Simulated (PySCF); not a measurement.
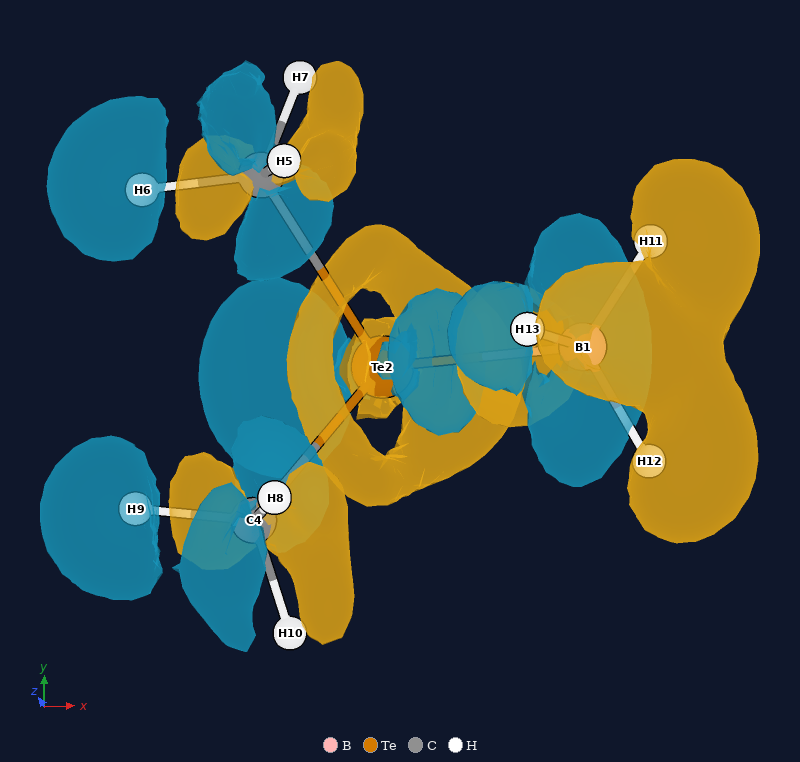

Figure 1: B(TeMe2)H3 (C2H9BTe). Change of the electron density in a uniform field of 0.21 V/Å, surfaces at ±0.002 e/Å³ (yellow: gain, teal: loss).

Level of theory: B3LYP/def2-SVPD (PySCF), at a geometry from GFN2-xTB. Core potentials replace the inner electrons of Te; spin–orbit coupling isn't included. No frequency check shows the geometry to be a minimum. GFN2-xTB bond lengths at metals and heavier atoms can be off by up to 0.1 Å and shapes distorted, which carries into these values.

Question: Along which Cartesian direction does the field point?

Answer: Along −x: electrons gather on the +x side, against the field.

Question: What dipole is induced, and what polarisability does it imply?

Answer: The induced dipole is 0.96 D (along the field); α along this axis, from the fields in both directions, is 94 bohr³ (14.0 Å³).

Question: Which atoms gain and lose the most charge?

Answer: Electrons gather most on B1 (Hirshfeld charge changes by −0.011 e) and leave H9 most (+0.009 e); 0.076 electrons are displaced in all.

Run time: the PySCF run behind this (13 atoms in its input) took 45 s on one thread of Intel Xeon 6975P-C (Granite Rapids). The host was shared, so the time is rough.
